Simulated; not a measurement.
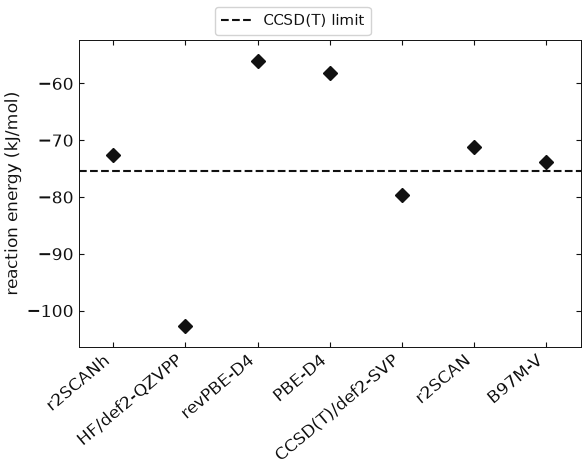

Electronic reaction energy of Si₂H₃SClF₂ (F[SiH](F)S[SiH2]Cl) + SiH₄O₃ (O[SiH](O)O) → Si₂H₄O₃F₂ (O[SiH](O)O[SiH](F)F) + SiH₃SCl (S[SiH2]Cl) (SMILES in brackets) at several levels (functionals in def2-TZVPP unless a basis is named), isolated molecules at PBE0-D4 triple-zeta geometries, minima by their frequencies, no zero-point or thermal terms. The line is frozen-core CCSD(T) at the basis limit (MP2 extrapolated from triple and quadruple zeta, plus CCSD(T) less MP2 in a smaller set). No dispersion term is added to r2SCANh and r2SCAN. The distance of CCSD(T)/def2-SVP to the limit includes basis error.

Question: What do zero-point energy and temperature add?

Answer: Zero-point change −4.6 kJ/mol; at 298.15 K and 1 bar the CCSD(T) limit plus thermal terms gives an enthalpy of reaction of −80.3 and a free energy of −83.5 kJ/mol (harmonic PBE0-D4 modes, ideal gas).

Question: Which level comes closest to the line (CCSD(T) limit), and which misses most?

Answer: Closest B97M-V (−73.9 kJ/mol), against −75.4 kJ/mol; farthest HF/def2-QZVPP (−102.7 kJ/mol).

Note: one conformer of each flexible molecule.
